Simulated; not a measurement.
# 1T-ZrSe2 bilayer (AB) in a perpendicular field

Wanted: the out-of-plane response of the 1T-ZrSe2 bilayer (AB). A positive field points along +c.

Method: plane-wave DFT, PBE-D3(BJ), built-in PAW, in the first sound run; inputs show where later runs differ.

**1. Starting point**

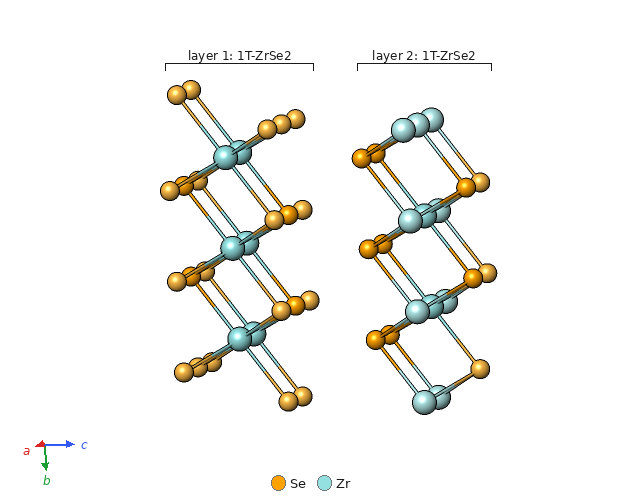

The cell as given, from the side, with the c axis across the page (selenium orange, zirconium light teal). 1×2×1 cells are drawn. Some periodic images of atoms are drawn too.

The cell holds 6 atoms: 4 Se and 2 Zr. Its edges and angles: a = 3.800 Å, b = 3.800 Å, c = 51.027 Å, α = 90.0°, β = 90.0°, γ = 120.0°. Regions: layer 1: 1T-ZrSe2, 3 atoms (2 Se and 1 Zr); layer 2: 1T-ZrSe2, 3 atoms (2 Se and 1 Zr). Vacuum lies along c.

**2. Relaxation**

The starting cell is a guess, so the in-plane lattice and the atoms are relaxed first, with the slab cut off from its images along the normal.

Contents of input.yaml:

```yaml
crystal:
  lattice:
    - [3.8, 0.0, 0.0]
    - [-1.9, 3.2908965344, 0.0]
    - [0.0, 0.0, 51.026692331]
  atoms:
    - { symbol: Se, position: [0.6666666667, 0.3333333333, 0.4017505165] }
    - { symbol: Zr, position: [0.0, 0.0, 0.4356871289] }
    - { symbol: Se, position: [0.3333333333, 0.6666666667, 0.4696237414] }
    - { symbol: Se, position: [0.0, 0.0, 0.5303762586] }
    - { symbol: Zr, position: [0.3333333333, 0.6666666667, 0.5643128711] }
    - { symbol: Se, position: [0.6666666667, 0.3333333333, 0.5982494835] }
  periodic: [true, true, false]
kpoints:
  mp_grid: { grid: [12, 12, 1] }
hamiltonian:
  xc: pbe
  dispersion: d3bj
scf:
  occupations: { method: fermi_dirac, width: 0.05 }
  convergence: { dr2_threshold: 1.0e-09 }
relax:
  f_tol: 0.004
  max_steps: 90
  cell: {}
output:
  write_potential: true
  write_density: true
  volumetric_format: npy
```

The run is started by

```bash
$ dft run input.yaml --threads 4 --pin off --max-ram 12288MiB --backend cpu --events-out ev --progress --plain --runs-dir out
```

Numbers of over 12 decimals in the logs are rounded to 6 here.

Output:

```text
Warning: relax.cell: scf.convergence.dr2_threshold = 1e-9 eV is looser than the 1.4960041513e-10 eV advised for a relaxation that steers and ends on the stress (1e-10 eV for each atom of the cell: 6, times the square of relax.cell.stress_2d_tol = 0.05 N/m over 20.0 Å (the atoms' height at the walk's start and 5 Å past either face), 2.497e-2 GPa, over a crystal's default 0.05). What an SCF threshold leaves in a stress goes as its square root, and in the free energy as the threshold itself, and one threshold admits the most on a small cell: [figures from the program's tests cut] Set scf.convergence.dr2_threshold to 1.4960041513e-10 eV or tighter. [rest of the remark cut]
Engine: dft, aarch64-unknown-linux-gnu
Pseudopotentials: kind: paw
Pseudopotential: Se, paw, valence charge 16, recommended cutoff 420 eV (normal), Se.paw
Pseudopotential: Zr, paw, valence charge 12, recommended cutoff 420 eV (normal), Zr.paw
Functional definition: PBE
  parameter kappa = 0.804
  parameter beta = 0.066725
  exchange = pbe_x(kappa = kappa, mu = beta*pi^2/3)
  correlation = pbe_c(beta = beta)
Crystal: 6 atoms, lattice volume = 638.110 Å³
Basis set: ecut = 420 eV, 12483 PW (Γ), exchange–correlation on 54×54×720 points (8 copies of the dense FFT grid, shifted against one another)
Bands: 53, of which v1, the nominal top of the filled ones, is band 44 counted from 1 (43 counted from 0)
Symmetry: 12 space group operations
Space group: P-3m1 (ITA 164), of the structure as read, at distance tolerance 8.6e-5 Å
k-points: 19 of 144
Non-local potential: Se, projectors of the file, l = 0: 2, l = 1: 2, l = 2: 3, l = 3: 1
Non-local potential: Zr, projectors of the file, l = 0: 3, l = 1: 2, l = 2: 2, l = 3: 2
PAW form: soft (Blöchl's): semilocal exchange-correlation on the pseudo side does not see the compensation charge
PAW one-centre angular grid: Se, 590 points (default); XC on 64 Gauss nodes
PAW one-centre angular grid: Zr, 590 points (default); XC on 64 Gauss nodes
Initial density: superposition of atomic densities (neutral atoms: chi_scale 0, normalization atom), corrected by the library's trained network
Initial wavefunctions: pseudopotential atomic-orbital guess
Functional: x = pbe(κ = 0.804, μ = 0.219515), c = pbe(β = 0.066725)
SCF iter   1: F=—  HF=-30253.530888 eV  |F-HF|=—  |Δ(HF+E_count)|=         —  Δρ=6.26e-4  dr2=7.86e-3  ethr=1.77e-3  ⟨swp⟩=11.2  Hψ=4567  notcnv=0  defer=12
preconditioner: auto → LDOS  [metal: Δε(μ)=0.090 eV  Ē_g=7.187 eV  σ=0.050 eV  W_gap=0.39  n_scr=72 (ndim 8)  ℏωp=8.3 eV  f_vac=0.735  D(μ)=0.61/eV (n_scr^D=6)  β→1.0]
SCF iter   2: F=—  HF=-30253.535810 eV  |F-HF|=—  |Δ(HF+E_count)|=   4.92e-3  Δρ=8.58e-4  dr2=5.22e-2  ethr=8.93e-6  ⟨swp⟩=4.0  Hψ=2732  notcnv=0  defer=46
SCF iter   3: F=—  HF=-30253.530239 eV  |F-HF|=—  |Δ(HF+E_count)|=   5.57e-3  Δρ=2.45e-4  dr2=1.81e-3  ethr=8.93e-6  ⟨swp⟩=2.8  Hψ=1507  notcnv=0  defer=46
SCF iter   4: F=—  HF=-30253.530051 eV  |F-HF|=—  |Δ(HF+E_count)|=   1.88e-4  Δρ=7.69e-5  dr2=1.38e-4  ethr=2.06e-6  ⟨swp⟩=2.7  Hψ=1384  notcnv=0  defer=46
SCF iter   5: F=—  HF=-30253.530027 eV  |F-HF|=—  |Δ(HF+E_count)|=   2.42e-5  Δρ=3.74e-5  dr2=4.07e-5  ethr=1.57e-7  ⟨swp⟩=3.0  Hψ=1608  notcnv=0  defer=46
SCF iter   6: F=—  HF=-30253.530011 eV  |F-HF|=—  |Δ(HF+E_count)|=   1.67e-5  Δρ=1.11e-5  dr2=1.84e-6  ethr=4.63e-8  ⟨swp⟩=2.8  Hψ=1326  notcnv=0  defer=46
SCF iter   7: F=—  HF=-30253.530059 eV  |F-HF|=—  |Δ(HF+E_count)|=   4.82e-5  Δρ=3.57e-6  dr2=3.15e-7  ethr=2.10e-9  ⟨swp⟩=2.7  Hψ=1469  notcnv=0  defer=46
SCF iter   8: F=—  HF=-30253.530059 eV  |F-HF|=—  |Δ(HF+E_count)|=   4.13e-8  Δρ=7.15e-7  dr2=4.83e-9  ethr=3.58e-10  ⟨swp⟩=3.3  Hψ=1609  notcnv=0  defer=46
SCF iter   9: F=-30253.530059 eV  HF=-30253.530059 eV  |F-HF|=5.69e-9  |Δ(HF+E_count)|=   1.61e-8  Δρ=2.27e-7  dr2=5.04e-10  ethr=1.14e-12  ⟨swp⟩=11.4  Hψ=7163  notcnv=0
SCF 1 converged in 9 iterations: F = -30253.530059 eV  dr2 = 5.04e-10
  greatest PAW one-centre occupation: 1.000 electrons in one spin orbital (limit 2), on the Se atom at site 3 (counted from 0), in its partial waves of l = 2
relax step   1: F+E_penalty+E_count = -30253.53005881 eV  Δ(F+E_penalty+E_count) = +0.000e0 eV  max|allowed force component| = 1.418e0 eV/Å  Δτ_max = 0.0000 Å  P = -7.690 N/m  Ω = 638.110 Å³  fix = [c, alpha, beta]  reactions: c -0.000 N/m  (9 SCF iters, accepted)
Crystal: 6 atoms, lattice volume = 627.413 Å³
Basis set: ecut = 420 eV, 12303 PW (Γ), exchange–correlation on 54×54×720 points (8 copies of the dense FFT grid, shifted against one another)
Initial density: handed on by an earlier stage of this run
Initial wavefunctions: those handed on with the density
iter 1 solved again at ethr=6.46e-4 eV; its pass at ethr=3.10e-3 eV (dr2=5.68e-1 eV) is discarded
SCF iter   1: F=—  HF=-30254.057172 eV  |F-HF|=—  |Δ(HF+E_count)|=         —  Δρ=4.81e-3  dr2=5.66e-1  ethr=6.46e-4  ⟨swp⟩=2.2  Hψ=5748  notcnv=0
preconditioner: auto → LDOS  [insulator: Δε(μ)=0.321 eV  Ē_g=7.601 eV  σ=0.050 eV  W_gap=0.92  n_scr=72 (ndim 8)  ℏωp=8.4 eV  f_vac=0.743  D(μ)=0.09/eV (n_scr^D=2)  ε∞_Penn≈2.2  β→1.0]
SCF iter   2: F=—  HF=-30254.572219 eV  |F-HF|=—  |Δ(HF+E_count)|=   5.15e-1  Δρ=1.02e-2  dr2=3.19e0  ethr=6.43e-4  ⟨swp⟩=5.5  Hψ=2339  notcnv=0  defer=4  recentre
preconditioner: auto → Resta (q_TF=auto, 1.967 Å⁻¹)  ε∞=2.1  [insulator: Δε(μ)=0.837 eV  Ē_g=8.118 eV  σ=0.050 eV  W_gap=1.00  n_scr=72 (ndim 8)  ℏωp=8.4 eV  f_vac=0.743  D(μ)=0.00/eV (n_scr^D=0)  ε∞_Penn≈2.1  vacuum switching on, ρ_ref=4.8e-3 e/Å³  β→0.5]
SCF iter   3: F=—  HF=-30253.952563 eV  |F-HF|=—  |Δ(HF+E_count)|=   6.20e-1  Δρ=1.30e-3  dr2=8.41e-3  ethr=6.43e-4  ⟨swp⟩=3.8  Hψ=2046  notcnv=0  defer=52
SCF iter   4: F=—  HF=-30253.954180 eV  |F-HF|=—  |Δ(HF+E_count)|=   1.62e-3  Δρ=5.53e-4  dr2=3.98e-3  ethr=9.56e-6  ⟨swp⟩=3.2  Hψ=2185  notcnv=0  defer=55
SCF iter   5: F=—  HF=-30253.953481 eV  |F-HF|=—  |Δ(HF+E_count)|=   7.00e-4  Δρ=1.92e-4  dr2=3.05e-4  ethr=4.53e-6  ⟨swp⟩=2.6  Hψ=1299  notcnv=0  defer=55
SCF iter   6: F=—  HF=-30253.953596 eV  |F-HF|=—  |Δ(HF+E_count)|=   1.15e-4  Δρ=1.47e-4  dr2=1.46e-3  ethr=3.46e-7  ⟨swp⟩=3.2  Hψ=1661  notcnv=0  defer=55
SCF iter   7: F=—  HF=-30253.953454 eV  |F-HF|=—  |Δ(HF+E_count)|=   1.42e-4  Δρ=3.90e-5  dr2=3.78e-5  ethr=3.46e-7  ⟨swp⟩=2.7  Hψ=1376  notcnv=0  defer=55
SCF iter   8: F=—  HF=-30253.953416 eV  |F-HF|=—  |Δ(HF+E_count)|=   3.82e-5  Δρ=1.67e-5  dr2=1.73e-6  ethr=4.30e-8  ⟨swp⟩=3.0  Hψ=1618  notcnv=0  defer=55
SCF iter   9: F=—  HF=-30253.953469 eV  |F-HF|=—  |Δ(HF+E_count)|=   5.33e-5  Δρ=2.33e-6  dr2=1.12e-7  ethr=1.97e-9  ⟨swp⟩=3.3  Hψ=2059  notcnv=0  defer=55
[...]
SCF iter   4: F=—  HF=-30254.027191 eV  |F-HF|=—  |Δ(HF+E_count)|=   9.86e-3  Δρ=3.56e-4  dr2=1.93e-3  ethr=1.37e-4  ⟨swp⟩=2.9  Hψ=1518  notcnv=0  defer=47
SCF iter   5: F=—  HF=-30254.026576 eV  |F-HF|=—  |Δ(HF+E_count)|=   6.15e-4  Δρ=1.89e-4  dr2=8.30e-4  ethr=2.20e-6  ⟨swp⟩=3.7  Hψ=1819  notcnv=0  defer=47
SCF iter   6: F=—  HF=-30254.026539 eV  |F-HF|=—  |Δ(HF+E_count)|=   3.63e-5  Δρ=8.37e-5  dr2=1.15e-4  ethr=9.43e-7  ⟨swp⟩=2.5  Hψ=1285  notcnv=0  defer=47
SCF iter   7: F=—  HF=-30254.026536 eV  |F-HF|=—  |Δ(HF+E_count)|=   3.77e-6  Δρ=2.34e-5  dr2=6.80e-6  ethr=1.31e-7  ⟨swp⟩=2.5  Hψ=1286  notcnv=0  defer=47
SCF iter   8: F=—  HF=-30254.026575 eV  |F-HF|=—  |Δ(HF+E_count)|=   3.90e-5  Δρ=4.15e-6  dr2=2.27e-7  ethr=7.72e-9  ⟨swp⟩=2.9  Hψ=1632  notcnv=0  defer=47
SCF iter   9: F=—  HF=-30254.026575 eV  |F-HF|=—  |Δ(HF+E_count)|=   5.10e-8  Δρ=1.14e-6  dr2=1.49e-8  ethr=2.58e-10  ⟨swp⟩=3.1  Hψ=1906  notcnv=0  defer=47
SCF iter  10: F=—  HF=-30254.026575 eV  |F-HF|=—  |Δ(HF+E_count)|=   6.67e-9  Δρ=4.40e-7  dr2=2.09e-9  ethr=1.69e-11  ⟨swp⟩=3.3  Hψ=2158  notcnv=0  defer=47
SCF iter  11: F=-30254.026575 eV  HF=-30254.026575 eV  |F-HF|=4.04e-10  |Δ(HF+E_count)|=  9.82e-11  Δρ=1.10e-7  dr2=1.49e-10  ethr=1.14e-12  ⟨swp⟩=10.8  Hψ=6729  notcnv=0
SCF 3 converged in 11 iterations: F = -30254.026575 eV  dr2 = 1.49e-10
relax step   3: F+E_penalty+E_count = -30254.02657468 eV  Δ(F+E_penalty+E_count) = -7.311e-2 eV  max|allowed force component| = 5.117e-2 eV/Å  Δτ_max = 0.1907 Å  P = -0.521 N/m  Ω = 623.018 Å³  energy of the carried Pulay correction = +3.094e-4 eV  fix = [c, alpha, beta]  reactions: c -0.000 N/m  (11 SCF iters, accepted)
[...]
relax step   4: F+E_penalty+E_count = -30254.02656837 eV  Δ(F+E_penalty+E_count) = +6.310e-6 eV  max|allowed force component| = 2.262e-2 eV/Å  Δτ_max = 0.0595 Å  P = +0.059 N/m  Ω = 621.051 Å³  energy of the carried Pulay correction = +3.503e-4 eV  fix = [c, alpha, beta]  (9 SCF iters, rejected (line search))
[...]
relax step   5: F+E_penalty+E_count = -30254.02789928 eV  Δ(F+E_penalty+E_count) = -1.325e-3 eV  max|allowed force component| = 5.399e-3 eV/Å  Δτ_max = 0.0191 Å  P = -0.072 N/m  Ω = 621.328 Å³  energy of the carried Pulay correction = +3.445e-4 eV  fix = [c, alpha, beta]  reactions: c -0.000 N/m  (9 SCF iters, accepted)
[...]
relax step   6: F+E_penalty+E_count = -30254.02793575 eV  Δ(F+E_penalty+E_count) = -3.647e-5 eV  max|allowed force component| = 3.098e-3 eV/Å  Δτ_max = 0.0040 Å  P = -0.007 N/m  Ω = 620.954 Å³  energy of the carried Pulay correction = +3.523e-4 eV  fix = [c, alpha, beta]  reactions: c -0.000 N/m  (8 SCF iters, accepted)
Initial wavefunctions: pseudopotential atomic-orbital guess (no wavefunctions were taken with the density)
iter 1 solved again at ethr=1.23e-6 eV; its pass at ethr=3.10e-3 eV (dr2=1.08e-3 eV) is discarded
SCF iter   1: F=—  HF=-30254.027502 eV  |F-HF|=—  |Δ(HF+E_count)|=         —  Δρ=1.16e-5  dr2=1.32e-7  ethr=1.23e-6  ⟨swp⟩=5.7  Hψ=8083  notcnv=0
eigensolver tolerance schedule: the retry pair's looser diagonalisation over-reported the residual by 8185.89 of it (diagonalisation noise at an unbounded share of the residual, at the tolerance the schedule requests for it); recorded, not acted on — ethr = c·dr2/N_el stays at c = 1.0e-1
SCF iter   2: F=—  HF=-30254.027533 eV  |F-HF|=—  |Δ(HF+E_count)|=   3.17e-5  Δρ=3.67e-6  dr2=1.35e-7  ethr=1.50e-10  ⟨swp⟩=5.0  Hψ=3331  notcnv=0
SCF iter   3: F=—  HF=-30254.027533 eV  |F-HF|=—  |Δ(HF+E_count)|=   8.73e-8  Δρ=2.01e-6  dr2=7.25e-8  ethr=1.50e-10  ⟨swp⟩=2.8  Hψ=1935  notcnv=0
SCF iter   4: F=—  HF=-30254.027533 eV  |F-HF|=—  |Δ(HF+E_count)|=   8.64e-9  Δρ=9.85e-7  dr2=1.73e-8  ethr=8.23e-11  ⟨swp⟩=3.0  Hψ=1554  notcnv=0
SCF iter   5: F=—  HF=-30254.027533 eV  |F-HF|=—  |Δ(HF+E_count)|=  6.69e-10  Δρ=3.31e-7  dr2=1.35e-9  ethr=1.97e-11  ⟨swp⟩=2.5  Hψ=1444  notcnv=0
SCF iter   6: F=-30254.027533 eV  HF=-30254.027533 eV  |F-HF|=2.29e-10  |Δ(HF+E_count)|=  8.37e-11  Δρ=1.11e-7  dr2=3.09e-10  ethr=1.14e-12  ⟨swp⟩=15.1  Hψ=7157  notcnv=0
SCF 7 converged in 6 iterations: F = -30254.027533 eV  dr2 = 3.09e-10
relax step   7: F+E_penalty+E_count = -30254.02753322 eV  Δ(F+E_penalty+E_count) = +4.025e-4 eV  max|allowed force component| = 3.092e-3 eV/Å  Δτ_max = 0.0000 Å  P = -0.005 N/m  Ω = 620.954 Å³  fix = [c, alpha, beta]  reactions: c -0.000 N/m  stress off target by 4.60e-3 N/m on what of the cell is left free  SCF on the basis re-selected at this cell (its energy is not comparable with the rows above)  (6 SCF iters)
basis re-selected at this cell: Δ(F+E_penalty+E_count) = +4.025e-4 eV, ΔP = +0.002 N/m vs the last step (what re-selecting the basis moved, of the pressure what is left beyond the Pulay correction that the steps carried, after the strain that the cell walked since its last selection, with what the two solves' SCF thresholds leave and, on support functions, any second-order correction that the steps lacked; it is no m [...]
SCF converged after 6 iterations
Free energy (F): -30254.027533 eV
Harris-Foulkes:  -30254.027533 eV  (|F-HF|=2.29e-10)
Internal energy: -30254.025625 eV  (E = F + TS)
E sigma→0 (E₀):  -30254.026579 eV
Entropy (-TS):   -0.001908 eV (-0.318 meV/atom)
Fermi energy:    -5.406274 eV
--- Per-component energies (eV) ---
  E_band       = -3046.214368
  E_kinetic    = 1141.204984
  E_local      = -517934.322827  (includes V_loc(G=0)·N_el)
  E_nonlocal   = -2228.181521
  E_hartree    = 258016.608330
  E_xc         = -742.624831
  E_vxc        = -777.589548  (∫ρ·V_xc dr)
  E_paw        = -13550.493539  (= ΣΔE_a)
  E_vpaw       = 719.461813  (= ΣTr[D̂ρ^β])
  E_aug_tail   = -0.002320  (compensation charges beyond the density's cutoff)
  E_ewald      = 245045.756077
  E_disp       = -1.969978  (pairwise vdW)
  E_smearing   = -0.001908  (= −TS)
  E_closure    = -0.000000  (closes the sum)
  Σ components = -30254.027533   (vs F -30254.027533, Δ=0.00e0)
--- Forces (eV/Å), atoms counted from 1 ---
  atom   1  Se     0.00000000     0.00000000     0.00161408
  atom   2  Zr     0.00000000    -0.00000000    -0.00309239
  atom   3  Se     0.00000000    -0.00000000     0.00092213
  atom   4  Se     0.00000000     0.00000000    -0.00092213
  atom   5  Zr     0.00000000     0.00000000     0.00309239
  atom   6  Se     0.00000000    -0.00000000    -0.00161408
  max |Σ_I F_I| component: 1.08e-18 eV/Å
--- 2D stress c σ (N/m, compression-positive) ---
       -0.004604       0.000000      -0.000000
       -0.000000      -0.004604       0.000000
       -0.000000       0.000000      -0.000000
  P = ½ c Tr σ = -0.0046 N/m
--- Band table (eV; the first three rows and the last of 19) ---
  k-point 0: bands = [... 40 lower, -5.5870, -5.5870, -5.4895, -5.4895, -4.4243, -4.4243, -4.4124, -4.4124, ... 5 higher]
  k-point 1: bands = [... 40 lower, -6.0866, -6.0325, -5.8516, -5.7526, -4.3765, -4.3283, -4.1511, -4.1118, ... 5 higher]
  k-point 2: bands = [... 40 lower, -6.5308, -6.2696, -6.1648, -6.0295, -4.5450, -4.4365, -3.6906, -3.6329, ... 5 higher]
  k-point 18: bands = [... 40 lower, -7.7410, -7.7245, -7.3390, -7.3390, -3.6116, -3.6116, -3.2402, -3.1109, ... 5 higher]
  the weakly bound empty levels are not read free of the cell's end (no_gap_told)
--- Relaxed structure (6 steps of the walk, 5 accepted, 1 SCFs on fresh bases) ---
  F+E_penalty+E_count = -30254.02753322 eV   max|allowed force component| = 3.092e-3 eV/Å   (the final SCF, on the basis selected at the relaxed cell)
  cell:  # Å, volume = 620.9538 Å³
    - [3.748570, 0.0, 0]
    - [-1.874285, 3.246357, 0]
    - [0, 0, 51.026692331]
  atoms:
    - { symbol: Se, position: [0.666667, 0.333333, 0.407509] }
    - { symbol: Zr, position: [5.3612004365565136e-18, 0, 0.438801] }
    - { symbol: Se, position: [0.333333, 0.666667, 0.470016] }
    - { symbol: Se, position: [-6.757607572373702e-19, 0, 0.529984] }
    - { symbol: Zr, position: [0.333333, 0.666667, 0.561199] }
    - { symbol: Se, position: [0.666667, 0.333333, 0.592491] }
```

The job ended after 86 s (4 threads of Arm Neoverse V1, shared host; peak memory 1.5 GiB).

The steps of the relaxation:

```
step  energy less that of the first step (eV)  largest force component (eV/Å)  volume (Å³)
   1                                   0.0000                          1.4180       638.11
   2                                  -0.4234                          0.5632       627.41
   3                                  -0.4965                          0.0512       623.02
   4                                  -0.4965                          0.0226       621.05
   5                                  -0.4978                          0.0054       621.33
   6                                  -0.4979                          0.0031       620.95
  7*                                  -0.4975                          0.0031       620.95
```

Relaxation steps marked * repeat the geometry before them on a plane-wave basis chosen anew for their cell, so energy and pressure can jump there. Relaxation step 4 was tried and not accepted.

Forces are held to the 12 operations that the run works with; a distortion that breaks them can't arise in this run.

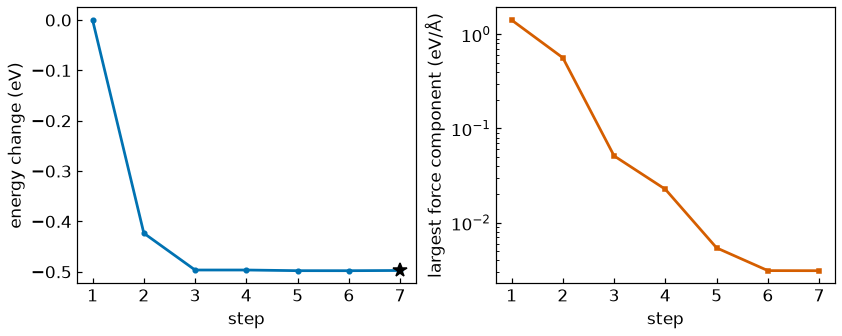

Energy and largest force along the relaxation. Stars mark steps on a basis chosen anew.

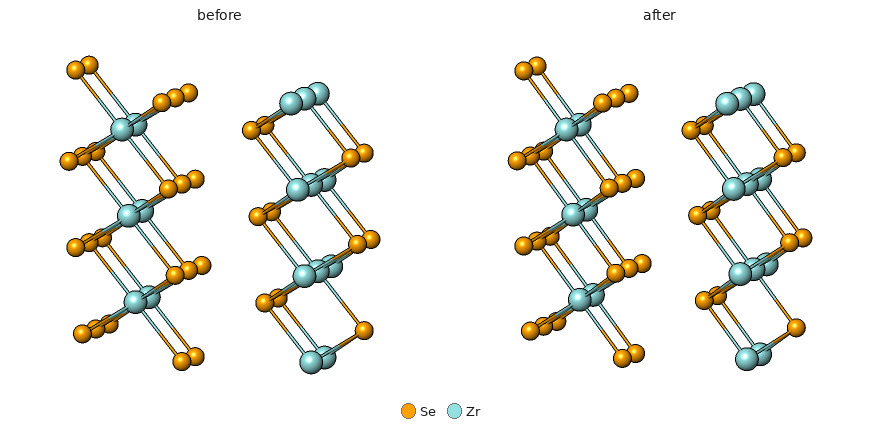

The structure before and after the relaxation, drawn at the same scale.

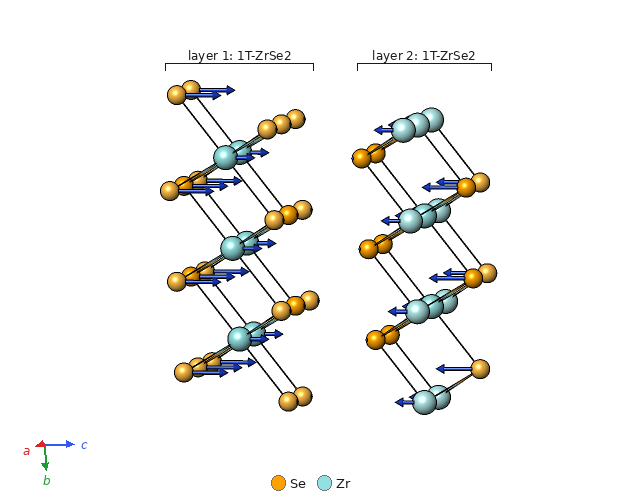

Displacements in the relaxation, exaggerated, measured against the changing cell; the longest in the cell stands for 0.29 Å. 1×2×1 cells are drawn. Some periodic images of atoms are drawn too.

```
cell as run  before  after  change
      a (Å)   3.800  3.749  -1.4 %
      b (Å)   3.800  3.749  -1.4 %
```

The atoms that moved most (Å, along periodic axes as changes of fractional coordinates times the final cell, across vacuum about the mean position):

```
atom     dx     dy      dz  length
 Se6  0.000  0.000  -0.294   0.294
 Se1  0.000  0.000   0.294   0.294
 Zr5  0.000  0.000  -0.159   0.159
 Zr2  0.000  0.000   0.159   0.159
 Se3  0.000  0.000   0.020   0.020
 Se4  0.000  0.000  -0.020   0.020
```

Final coordinates:

```cif
data_structure
_symmetry_space_group_name_H-M 'P 1'
_symmetry_Int_Tables_number 1
_cell_length_a 3.7486
_cell_length_b 3.7486
_cell_length_c 51.0267
_cell_angle_alpha 90.000
_cell_angle_beta 90.000
_cell_angle_gamma 120.000
_cell_volume 620.95
loop_
_atom_site_label
_atom_site_type_symbol
_atom_site_fract_x
_atom_site_fract_y
_atom_site_fract_z
_atom_site_occupancy
Se1 Se 0.66667 0.33333 0.40751 1
Zr2 Zr 0.00000 0.00000 0.43880 1
Se3 Se 0.33333 0.66667 0.47002 1
Se4 Se 0.00000 0.00000 0.52998 1
Zr5 Zr 0.33333 0.66667 0.56120 1
Se6 Se 0.66667 0.33333 0.59249 1
```

Numbers from this step:

```
energy at zero smearing : -30254.0266 eV
```

The lattice constant a goes from 3.800 to 3.749 Å.

(Continued in part 2 of 4.)

[Logs are printed without paths, hosts, clocks, repeated set-up lines and the standing remarks that a program may print on its own settings, such as how far it seeks lower states.]

[Hosts, paths, dates, database ids (printed as entryN), source tags and the programs' standing remarks are cut or masked in the printed files.]

[Maps of the electrostatic potential energy from the program leave out the sawtooth potential of an applied field or a dipole correction, so their vacuum need not be flat; planar profiles and work functions include it.]
